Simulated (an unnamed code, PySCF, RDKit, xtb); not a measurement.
# C3H5F3OSi: ranking a sample of isomers, part 2 of 2

Which of a sample of isomers of C3H5F3OSi is the most stable in the gas at 298.15 K, and what are its properties? The sample is small against all isomers, and the most stable one of this formula need not be in it.

xtb, the unnamed code and PySCF; isolated molecules.

### 10 c737a at MP2/def2-TZVPP

The input, input.yaml:

```yaml
crystal:
  periodic: [false, false, false]
  atoms:
    - {symbol: C, position_ang: [-1.502545, 1.252159, -0.824117]}
    - {symbol: C, position_ang: [-1.545910, -0.001067, 0.002214]}
    - {symbol: C, position_ang: [-0.280415, -0.158968, 0.842250]}
    - {symbol: F, position_ang: [1.505915, 2.178985, 1.124982]}
    - {symbol: F, position_ang: [0.798441, 0.891358, 3.185345]}
    - {symbol: F, position_ang: [-0.963356, 2.364466, 2.075721]}
    - {symbol: O, position_ang: [-0.666316, 2.108915, -0.642140]}
    - {symbol: Si, position_ang: [0.261410, 1.375845, 1.739435]}
    - {symbol: H, position_ang: [-2.289463, 1.376183, -1.610020]}
    - {symbol: H, position_ang: [-2.452939, 0.075344, 0.634696]}
    - {symbol: H, position_ang: [-1.735370, -0.865300, -0.659884]}
    - {symbol: H, position_ang: [-0.408144, -0.952813, 1.595339]}
    - {symbol: H, position_ang: [0.561936, -0.472174, 0.200282]}
basis:
  gaussian: {orbitals: def2-TZVPP}
correlation: {method: mp2, frozen_orbitals: {H: 0, F: 1, Si: 5, C: 1, O: 1}}
```

Command:

```
$ dft run input.yaml --threads 4 --pin off --max-ram 7830MiB --events-out events.jsonl --progress --plain --runs-dir runs
```

The log of the run:

```text
Warning: RAYON_NUM_THREADS=4 ignored (pool sized by the plan → 4); use --threads N
Functional definition: HF
  name "HF"
  exchange = exact_x
  correlation = 0
2030 factors; integrals over basis functions are off by at most 9.7e-4 eV
mean field evaluation 1: about -21193.3122 eV, gradient 5.6e1 eV
mean field evaluation 2: about -21193.6581 eV, gradient 5.6e1 eV
mean field evaluation 4: about -21199.5423 eV, gradient 5.4e0 eV
mean field evaluation 8: about -21199.6620 eV, gradient 6.6e-1 eV
mean field evaluation 16: about -21199.6643 eV, gradient 4.2e-6 eV
mean field -21199.66433603 eV, -779.0732947006 hartree, gradient 4.2e-6 eV, S^2 0.000000; 0 other end points of the search recorded, 0 dependent functions left out
12 core orbitals not correlated: weight in the atoms' cores, before any rotation towards them, 1.000 or more for the frozen orbitals, at most 0.000 for the correlated occupied ones
reference -21199.66433603 eV, -779.0732947006 hartree; 24, 24 occupied and 293, 293 virtual orbitals, 2030 factors
second order -43.21190840 eV of doubles, -0.00000000 eV of singles
Total energy: -21242.87624443 eV, -780.6613030443 hartree
```

Run time: 11 s. Hardware: 4 threads of Arm Neoverse V1, shared host; peak memory 1.1 GiB.

### 11 c498a at CCSD(T)/def2-SVP

The input, input.yaml:

```yaml
crystal:
  periodic: [false, false, false]
  atoms:
    - symbol: C
      position_ang: [-0.455831, 1.277157, 0.797491]
    - symbol: C
      position_ang: [-0.769085, 0.987034, -0.481934]
    - symbol: C
      position_ang: [0.747101, 2.540572, -1.422602]
    - symbol: F
      position_ang: [-3.276777, 0.307976, -1.711297]
    - symbol: F
      position_ang: [-1.446777, -1.499196, -1.754692]
    - symbol: F
      position_ang: [-2.620076, -0.910097, 0.481118]
    - symbol: O
      position_ang: [-0.241668, 1.544080, -1.600329]
    - symbol: Si
      position_ang: [-2.042721, -0.292946, -0.883014]
    - symbol: H
      position_ang: [0.288737, 2.024298, 1.084608]
    - symbol: H
      position_ang: [-0.967832, 0.741149, 1.599218]
    - symbol: H
      position_ang: [1.047690, 2.865545, -2.426123]
    - symbol: H
      position_ang: [0.345009, 3.401133, -0.858842]
    - symbol: H
      position_ang: [1.623696, 2.137016, -0.885207]
basis:
  gaussian: {orbitals: def2-SVP}
correlation: {method: ccsd_t, frozen_orbitals: {H: 0, F: 1, Si: 5, C: 1, O: 1}}
```

Command:

```
$ dft run input.yaml --threads 4 --pin off --max-ram 7830MiB --events-out events.jsonl --progress --plain --runs-dir runs
```

The log of the run, cut to the lines that bear on the results:

```text
Warning: RAYON_NUM_THREADS=4 ignored (pool sized by the plan → 4); use --threads N
Functional definition: HF
  name "HF"
[...]
1375 factors; integrals over basis functions are off by at most 1.2e-3 eV
[...]
mean field -21178.97415251 eV, -778.3129444806 hartree, gradient 1.3e-6 eV, S^2 0.000000; 0 other end points of the search recorded, 0 dependent functions left out
12 core orbitals not correlated: weight in the atoms' cores, before any rotation towards them, 1.000 or more for the frozen orbitals, at most 0.000 for the correlated occupied ones
reference -21178.97415251 eV, -778.3129444806 hartree; 24, 24 occupied and 105, 105 virtual orbitals, 1375 factors
second order -33.45004540 eV of doubles, -0.00000000 eV of singles
cycle   1  -33.67003087 eV  change   -2.2e-1 eV  update   1.3e-1
[...]
cycle  10  -34.62581391 eV  change   -2.0e-5 eV  update   1.5e-5
perturbative correction -0.84437636 eV, -0.0310302589 hartree
Total energy: -21214.44434278 eV, -779.6164499305 hartree
```

Run time: 45 s. Hardware: 4 threads of Arm Neoverse V1, shared host; peak memory 1.2 GiB.

### 12 Free energies and the winner

Energies in kcal/mol from c737a; G adds the thermal terms to the CCSD(T)/def2-SVP + MP2/def2-TZVPP - MP2/def2-SVP energy. The columns left of the relaxed level are at the tight-binding geometries.

| label | SMILES | spin | GFN2-xTB | HF/STO-3G | r2SCAN-D4/def2-SVP | r2SCAN-D4/def2-SVP, relaxed | HF/def2-SVP | MP2/def2-SVP | CCSD(T)/def2-SVP + MP2/def2-TZVPP - MP2/def2-SVP | G | share at equilibrium | T1 |
| --- | --- | --- | --- | --- | --- | --- | --- | --- | --- | --- | --- | --- |
| c737a | O=CCC[Si](F)(F)F | singlet | 0.0 | 0.0 | 0.0 | 0.0 | 0.0 | 0.0 | 0.0 | 0.0 | 100.0 % | 0.013 |
| c498a | C=C(OC)[Si](F)(F)F | singlet | 10.7 | 16.5 | 23.0 | 23.1 | 23.1 | 26.1 | 20.5 | 19.5 | < 0.1 % | 0.013 |
| c854a | F[Si](F)(F)C1COC1 | singlet | 8.2 | -4.0 | 28.8 | 29.0 | 29.2 | 30.8 | 25.1 | 25.7 | < 0.1 % | 0.011 |

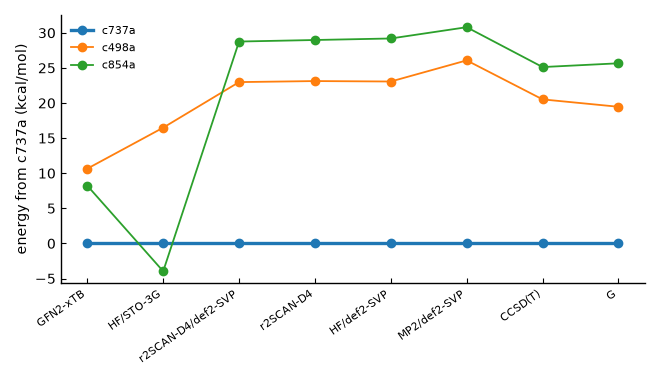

The finalists at each level, measured from c737a.

Lowest found: c737a, `O=CCC[Si](F)(F)F`, a singlet. Bond lengths: C1–C2 1.502 Å, C2–C3 1.527 Å, C1–O7 1.211 Å, C3–Si8 1.859 Å, F4–Si8 1.604 Å, F5–Si8 1.617 Å, F6–Si8 1.610 Å, C1–H9 1.119 Å, C2–H10 1.108 Å, C2–H11 1.105 Å, C3–H12 1.102 Å, C3–H13 1.104 Å. Some angles: C1–C2–C3 111.4°, C2–C1–O7 121.8°, C2–C3–Si8 114.9°, C3–Si8–F4 117.1°, C3–Si8–F5 106.3°, C3–Si8–F6 112.7°, F4–Si8–F5 103.6°, F4–Si8–F6 111.3°, F5–Si8–F6 104.5°, C1–C2–H10 106.3°.

```xyz
13

C    -1.5025    1.2522   -0.8241
C    -1.5459   -0.0011    0.0022
C    -0.2804   -0.1590    0.8423
F     1.5059    2.1790    1.1250
F     0.7984    0.8914    3.1853
F    -0.9634    2.3645    2.0757
O    -0.6663    2.1089   -0.6421
Si    0.2614    1.3758    1.7394
H    -2.2895    1.3762   -1.6100
H    -2.4529    0.0753    0.6347
H    -1.7354   -0.8653   -0.6599
H    -0.4081   -0.9528    1.5953
H     0.5619   -0.4722    0.2003
```

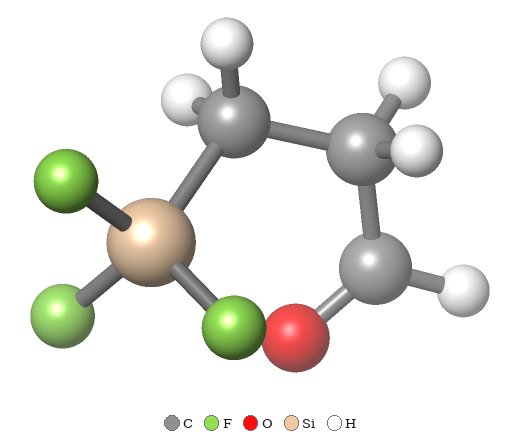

The lowest structure found, seen from a chosen angle (carbon grey, fluorine green, oxygen red, silicon light orange, hydrogen white).

### 13 Density, orbitals and dipole (PBE0/def2-SVPD)

The input, input.yaml:

```yaml
basis:
  gaussian: {orbitals: def2-SVPD}
crystal:
  periodic: [false, false, false]
  atoms:
    - {symbol: C, position_ang: [-1.502545, 1.252159, -0.824117]}
    - {symbol: C, position_ang: [-1.545910, -0.001067, 0.002214]}
    - {symbol: C, position_ang: [-0.280415, -0.158968, 0.842250]}
    - {symbol: F, position_ang: [1.505915, 2.178985, 1.124982]}
    - {symbol: F, position_ang: [0.798441, 0.891358, 3.185345]}
    - {symbol: F, position_ang: [-0.963356, 2.364466, 2.075721]}
    - {symbol: O, position_ang: [-0.666316, 2.108915, -0.642140]}
    - {symbol: Si, position_ang: [0.261410, 1.375845, 1.739435]}
    - {symbol: H, position_ang: [-2.289463, 1.376183, -1.610020]}
    - {symbol: H, position_ang: [-2.452939, 0.075344, 0.634696]}
    - {symbol: H, position_ang: [-1.735370, -0.865300, -0.659884]}
    - {symbol: H, position_ang: [-0.408144, -0.952813, 1.595339]}
    - {symbol: H, position_ang: [0.561936, -0.472174, 0.200282]}
hamiltonian: {xc: pbe0}
output: {forces: true, orbitals: {seedname: orbitals}}
```

Command:

```
$ dft run input.yaml --threads 4 --pin off --max-ram 7830MiB --events-out events.jsonl --progress --plain --runs-dir runs
```

The log of the run, cut to the lines that bear on the results:

```text
Warning: RAYON_NUM_THREADS=4 ignored (pool sized by the plan → 4); use --threads N
Functional definition: PBE0
  name "PBE0"
[...]
1812 factors; their error is unknown
[...]
mean field -21244.31305217 eV, -780.7141047546 hartree, gradient 6.9e-5 eV, S^2 0.000000; 0 other end points of the search recorded, 0 dependent functions left out
[...]
reference -21244.31309434 eV, -780.7141063042 hartree; 36, 36 occupied and 180, 180 virtual orbitals, 1812 factors
Total energy: -21244.31309434 eV, -780.7141063042 hartree
Atom 0 at    -1.502545     1.252159    -0.824117 Å, force     0.095005     0.186950    -0.023880 eV/Å
Atom 1 at    -1.545910    -0.001067     0.002214 Å, force     0.002098     0.051950     0.000391 eV/Å
Atom 2 at    -0.280415    -0.158968     0.842250 Å, force    -0.019873    -0.144485    -0.072085 eV/Å
Atom 3 at     1.505915     2.178985     1.124982 Å, force     0.152664     0.094841    -0.015347 eV/Å
Atom 4 at     0.798441     0.891358     3.185345 Å, force     0.091848    -0.015913     0.205916 eV/Å
Atom 5 at    -0.963356     2.364466     2.075721 Å, force    -0.099220     0.146466     0.134447 eV/Å
Atom 6 at    -0.666316     2.108915    -0.642140 Å, force    -0.298720    -0.323002    -0.075819 eV/Å
Atom 7 at     0.261410     1.375845     1.739435 Å, force    -0.140322    -0.191207    -0.293187 eV/Å
Atom 8 at    -2.289463     1.376183    -1.610020 Å, force     0.147288     0.006102     0.122687 eV/Å
Atom 9 at    -2.452939     0.075344     0.634696 Å, force     0.083520    -0.001880    -0.050564 eV/Å
Atom 10 at    -1.735370    -0.865300    -0.659884 Å, force     0.060297     0.078702     0.050770 eV/Å
Atom 11 at    -0.408144    -0.952813     1.595339 Å, force    -0.014856     0.074325    -0.047353 eV/Å
Atom 12 at     0.561936    -0.472174     0.200282 Å, force    -0.059728     0.037152     0.064024 eV/Å
Dipole moment:    -0.600861    -0.794912    -0.521022 e Å
```

It took 7.2 s on 4 threads of Arm Neoverse V1, shared host; peak memory 0.77 GiB.

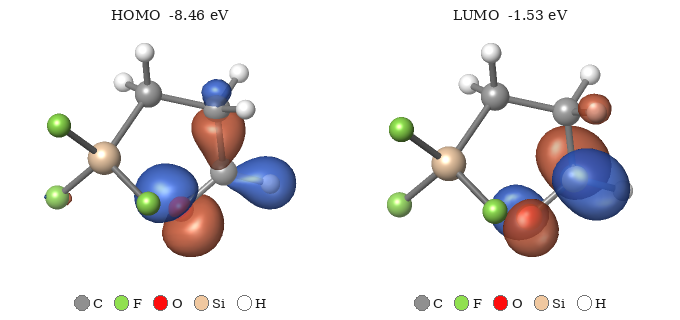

Frontier orbitals of this run, surfaces at ±0.2 Å^-3/2.

### 14 Electronic excitations (TD-PBE0/def2-SVPD)

An in-house driver calls PySCF's response routines at TD-PBE0/def2-SVPD; it has no typed input.

The log of the run:

```text
coarse grid: 12328 points
cycle   1  E = -780.4120701244  dE =  8.877e-01  |g| = 1.023e+00  |ddm| = 5.345e+00
cycle   2  E = -779.9601729284  dE =  4.519e-01  |g| = 1.864e+00  |ddm| = 3.188e+00
cycle   3  E = -780.5946028976  dE = -6.344e-01  |g| = 2.818e-01  |ddm| = 1.947e+00
cycle   4  E = -780.6094316786  dE = -1.483e-02  |g| = 6.857e-02  |ddm| = 3.220e-01
cycle   5  E = -780.6101724102  dE = -7.407e-04  |g| = 1.752e-02  |ddm| = 7.992e-02
cycle   6  E = -780.6102379392  dE = -6.553e-05  |g| = 5.112e-03  |ddm| = 2.632e-02
cycle   7  E = -780.6102437752  dE = -5.836e-06  |g| = 9.780e-04  |ddm| = 7.152e-03
final grid: 118432 points
cycle   8  E = -780.7140926332  dE = -1.114e-05  |g| = 1.095e-02  |ddm| = 7.734e-02
cycle   9  E = -780.7140250076  dE =  6.763e-05  |g| = 2.155e-02  |ddm| = 2.854e-02
cycle  10  E = -780.7141164610  dE = -9.145e-05  |g| = 1.738e-03  |ddm| = 1.954e-02
cycle  11  E = -780.7141171666  dE = -7.056e-07  |g| = 1.545e-04  |ddm| = 1.857e-03
cycle  12  E = -780.7141171706  dE = -4.073e-09  |g| = 9.100e-05  |ddm| = 3.260e-04
cycle  13  E = -780.7141171719  dE = -1.297e-09  |g| = 1.771e-05  |ddm| = 8.590e-05
cycle  14  E = -780.7141171720  dE = -5.753e-11  |g| = 4.159e-06  |ddm| = 3.682e-05
converged SCF energy = -780.7141171720

Static polarisability (au): isotropic 59.905, principal 50.776 60.642 68.297

Singlet excitations
state   eV       nm        f      main configurations
  1   4.5345    273.4   0.00021   H->L 0.99
  2   7.1180    174.2   0.01103   H-1->L 0.97
  3   7.4967    165.4   0.01362   H->L+1 0.94
  4   8.1118    152.8   0.05757   H->L+2 0.94
  5   8.2279    150.7   0.04142   H-2->L 0.82
  6   8.4158    147.3   0.00080   H-3->L 0.58, H-5->L 0.23
  7   8.5395    145.2   0.03114   H->L+3 0.88
  8   8.7374    141.9   0.01168   H->L+4 0.94

Triplet excitations (Tamm-Dancoff, eV): 3.8981 5.8832 6.9692
```

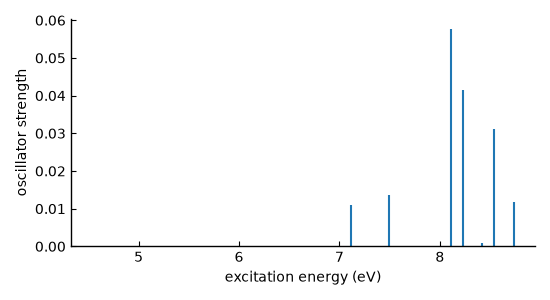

Vertical excitations as sticks.

The roots found:

| excited state | energy (eV) | strength |
| --- | --- | --- |
| 1 | 4.535 | 0.0002 |
| 2 | 7.118 | 0.0110 |
| 3 | 7.497 | 0.0136 |
| 4 | 8.112 | 0.0576 |
| 5 | 8.228 | 0.0414 |
| 6 | 8.416 | 0.0008 |
| 7 | 8.540 | 0.0311 |
| 8 | 8.737 | 0.0117 |

### 15 NMR shieldings (GIAO PBE0/pcSseg-1)

An in-house driver calls PySCF's response routines at GIAO PBE0/pcSseg-1; it has no typed input.

The log of the run:

```text
coarse grid: 12328 points
cycle   1  E = -780.8111211557  dE =  9.429e-01  |g| = 1.097e+00  |ddm| = 3.293e+00
cycle   2  E = -780.3594778811  dE =  4.516e-01  |g| = 1.941e+00  |ddm| = 2.200e+00
cycle   3  E = -781.0053410391  dE = -6.459e-01  |g| = 3.048e-01  |ddm| = 1.660e+00
cycle   4  E = -781.0219318932  dE = -1.659e-02  |g| = 6.591e-02  |ddm| = 2.318e-01
cycle   5  E = -781.0225516098  dE = -6.197e-04  |g| = 1.811e-02  |ddm| = 5.039e-02
cycle   6  E = -781.0226176310  dE = -6.602e-05  |g| = 5.437e-03  |ddm| = 1.574e-02
cycle   7  E = -781.0226237538  dE = -6.123e-06  |g| = 1.078e-03  |ddm| = 4.208e-03
final grid: 118432 points
cycle   8  E = -781.0949749956  dE = -1.890e-05  |g| = 1.180e-02  |ddm| = 1.802e-02
cycle   9  E = -781.0949003486  dE =  7.465e-05  |g| = 2.316e-02  |ddm| = 2.276e-02
cycle  10  E = -781.0950011097  dE = -1.008e-04  |g| = 1.812e-03  |ddm| = 1.606e-02
cycle  11  E = -781.0950018282  dE = -7.185e-07  |g| = 1.998e-04  |ddm| = 1.396e-03
cycle  12  E = -781.0950018360  dE = -7.787e-09  |g| = 7.742e-05  |ddm| = 2.236e-04
cycle  13  E = -781.0950018368  dE = -8.429e-10  |g| = 2.581e-05  |ddm| = 5.328e-05
converged SCF energy = -781.0950018368

GIAO shielding tensors (ppm)
atom      isotropic    diamagn.    paramagn.     s11        s22        s33       span
  0 C      -25.525     250.294    -275.818   -126.552    -49.644     99.622    226.174
  1 C      142.635     253.858    -111.224    118.852    133.963    175.090     56.238
  2 C      181.201     257.849     -76.648    178.006    180.361    185.237      7.231
  3 F      312.639     469.316    -156.677    258.843    281.813    397.260    138.417
  4 F      306.373     468.640    -162.267    254.214    276.631    388.272    134.058
  5 F      320.329     468.556    -148.226    267.872    297.529    395.588    127.716
  6 O     -343.346     404.261    -747.607   -929.678   -467.399    367.039   1296.717
  7 Si     403.107     875.530    -472.424    368.065    386.001    455.254     87.190
  8 H       21.457      26.846      -5.389     19.606     20.337     24.429      4.823
  9 H       28.741      29.703      -0.962     25.006     27.548     33.668      8.662
 10 H       28.515      31.511      -2.995     24.083     27.081     34.382     10.299
 11 H       30.456      31.742      -1.286     25.288     29.054     37.026     11.738
 12 H       30.664      34.342      -3.678     25.702     28.602     37.688     11.985
```

Isotropic shieldings, averaged over atoms that the bond graph makes equivalent (absolute, not shifts):

| atoms | shielding (ppm) |
| --- | --- |
| C1 | -25.5 |
| C2 | 142.6 |
| C3 | 181.2 |
| F4, F5, F6 | 313.1 |
| O7 | -343.3 |
| Si8 | 403.1 |
| H9 | 21.46 |
| H10, H11 | 28.63 |
| H12, H13 | 30.56 |

### 16 The cation at the same geometry (PBE0/def2-SVPD)

Changes to input.yaml since step 13:

```diff
@@ -1,3 +1 @@
-basis:
-  gaussian: {orbitals: def2-SVPD}
 crystal:
@@ -18,3 +16,6 @@
     - {symbol: H, position_ang: [0.561936, -0.472174, 0.200282]}
-hamiltonian: {xc: pbe0}
-output: {forces: true, orbitals: {seedname: orbitals}}
+basis:
+  gaussian: {orbitals: def2-SVPD}
+total_charge: 1
+magnetization: {spin_polarized: true, initial_magnetization: 1}
+hamiltonian: {xc: {name: PBE0}}
```

Command:

```
$ dft run input.yaml --threads 4 --pin off --max-ram 7830MiB --events-out events.jsonl --progress --plain --runs-dir runs
```

The log of the run:

```text
Warning: RAYON_NUM_THREADS=4 ignored (pool sized by the plan → 4); use --threads N
Functional definition: PBE0
  name "PBE0"
  parameter a = 0.25
  parameter kappa = 0.804
  parameter beta = 0.06672455060314922
  exchange = (1 - a)*pbe_x(kappa = kappa, mu = beta*pi^2/3) + a*exact_x
  correlation = pbe_c(beta = beta)
1812 factors; their error is unknown
mean field evaluation 1: about -21219.9364 eV, gradient 6.2e1 eV
mean field evaluation 2: about -21196.5590 eV, gradient 1.0e2 eV
mean field evaluation 4: about -21233.3078 eV, gradient 5.0e0 eV
mean field evaluation 8: about -21233.4877 eV, gradient 2.9e-1 eV
mean field evaluation 16: about -21233.5889 eV, gradient 5.5e-3 eV
mean field evaluation 32: about -21232.6020 eV, gradient 9.6e0 eV
mean field -21233.58885492 eV, -780.3199977749 hartree, gradient 2.9e-5 eV, S^2 0.758041; 2 other end points of the search recorded, 0 dependent functions left out
reference -21233.58889842 eV, -780.3199993734 hartree; 36, 35 occupied and 180, 181 virtual orbitals, 1812 factors
Total energy: -21233.58889842 eV, -780.3199993734 hartree
```

It took 15 s on 4 threads of Arm Neoverse V1, shared host; peak memory 0.98 GiB.

Difference from the parent: 10.72 eV.

### 17 The anion at the same geometry (PBE0/def2-SVPD)

Changes to input.yaml since step 16:

```diff
@@ -18,4 +18,5 @@
   gaussian: {orbitals: def2-SVPD}
-total_charge: 1
+scf: {lower_state_search: "off"}
+hamiltonian: {xc: pbe0}
+total_charge: -1
 magnetization: {spin_polarized: true, initial_magnetization: 1}
-hamiltonian: {xc: {name: PBE0}}
```

Command:

```
$ dft run input.yaml --threads 4 --pin off --max-ram 7830MiB --events-out events.jsonl --progress --plain --runs-dir runs
```

The log of the run, cut to the lines that bear on the results:

```text
Warning: RAYON_NUM_THREADS=4 ignored (pool sized by the plan → 4); use --threads N
Functional definition: PBE0
  name "PBE0"
[...]
1812 factors; their error is unknown
[...]
mean field -21243.71958447 eV, -780.6922952191 hartree, gradient 9.2e-6 eV, S^2 0.754026; 0 other end points of the search recorded, 0 dependent functions left out
reference -21243.71963061 eV, -780.6922969144 hartree; 37, 36 occupied and 179, 180 virtual orbitals, 1812 factors
Total energy: -21243.71963061 eV, -780.6922969144 hartree
Checks for a lower state left out: stability, starts, cluster_reference, orbital_swaps, neighbouring_geometries, increment
```

It took 7.8 s on 4 threads of Arm Neoverse V1, shared host; peak memory 0.87 GiB.

Parent less the species with the added electron: -0.59 eV. The extra electron isn't bound at this geometry, so the number measures the basis, not the molecule.

### 18 The triplet at the same geometry (PBE0/def2-SVPD)

Changes to input.yaml since step 17:

```diff
@@ -18,5 +18,3 @@
   gaussian: {orbitals: def2-SVPD}
-scf: {lower_state_search: "off"}
+magnetization: {spin_polarized: true, initial_magnetization: 2}
 hamiltonian: {xc: pbe0}
-total_charge: -1
-magnetization: {spin_polarized: true, initial_magnetization: 1}
```

Command:

```
$ dft run input.yaml --threads 4 --pin off --max-ram 7830MiB --events-out events.jsonl --progress --plain --runs-dir runs
```

The log of the run:

```text
Warning: RAYON_NUM_THREADS=4 ignored (pool sized by the plan → 4); use --threads N
Functional definition: PBE0
  name "PBE0"
  parameter a = 0.25
  parameter kappa = 0.804
  parameter beta = 0.06672455060314922
  exchange = (1 - a)*pbe_x(kappa = kappa, mu = beta*pi^2/3) + a*exact_x
  correlation = pbe_c(beta = beta)
1812 factors; their error is unknown
mean field evaluation 1: about -21232.4323 eV, gradient 4.6e1 eV
mean field evaluation 2: about -21228.7977 eV, gradient 5.8e1 eV
mean field evaluation 4: about -21240.3123 eV, gradient 2.5e0 eV
mean field evaluation 8: about -21240.3468 eV, gradient 1.3e-1 eV
mean field evaluation 16: about -21240.4494 eV, gradient 1.1e-3 eV
mean field -21240.44942127 eV, -780.5721189380 hartree, gradient 8.6e-5 eV, S^2 2.006966; 0 other end points of the search recorded, 0 dependent functions left out
reference -21240.44946330 eV, -780.5721204824 hartree; 37, 35 occupied and 179, 181 virtual orbitals, 1812 factors
Total energy: -21240.44946330 eV, -780.5721204824 hartree
```

It took 11 s on 4 threads of Arm Neoverse V1, shared host; peak memory 0.98 GiB.

It lies 3.86 eV above the singlet.

### 19 Outcome

The summary covers parts 1 to 2.

| quantity | value |
| --- | --- |
| lowest structure found | O=CCC[Si](F)(F)F, singlet |
| next finalist | C=C(OC)[Si](F)(F)F, singlet, 19.5 kcal/mol higher in G |
| share at equilibrium, among the finalists | 100.0 % |
| funnel | 26 starts, 25 minima at GFN2-xTB, 9 screening runs, 3 relaxed, 3 ranked |
| dipole moment (PBE0/def2-SVPD) | 5.40 D |
| HOMO energy (PBE0/def2-SVPD) | -8.46 eV |
| LUMO energy (PBE0/def2-SVPD) | -1.53 eV |
| HOMO–LUMO gap (PBE0/def2-SVPD) | 6.92 eV |
| lowest excitation (TD-PBE0/def2-SVPD) | 4.53 eV (f = 0.000) |
| strongest of the states computed, same level | 8.11 eV (f = 0.058) |
| lowest triplet excitation, same level, Tamm-Dancoff | 3.90 eV |
| vertical ionisation energy | 10.72 eV |
| vertical electron affinity | -0.59 eV (unbound: the value depends on the basis) |
| vertical triplet less singlet | +3.86 eV |

In words: The lowest structure found is `O=CCC[Si](F)(F)F`. The margin of 19.5 kcal/mol over the next finalist is beyond the usual error of the last level; it says nothing of structures that weren't ranked. GFN2-xTB, r2SCAN-D4/def2-SVP, r2SCAN-D4/def2-SVP, relaxed, HF/def2-SVP and MP2/def2-SVP already put its bonding pattern lowest among the structures in one piece; HF/STO-3G favours the singlet F[Si](F)(F)C1COC1. 4 minima inside the window were never screened. Lowest found is not proven lowest: the search is finite, and each finalist counts with one conformer. Only 11 drawn patterns were tried, so whole families of isomers are missing, and the result ranks this sample alone. The lowest isomer need not be the one that is made and kept in a bottle, which depends on barriers.
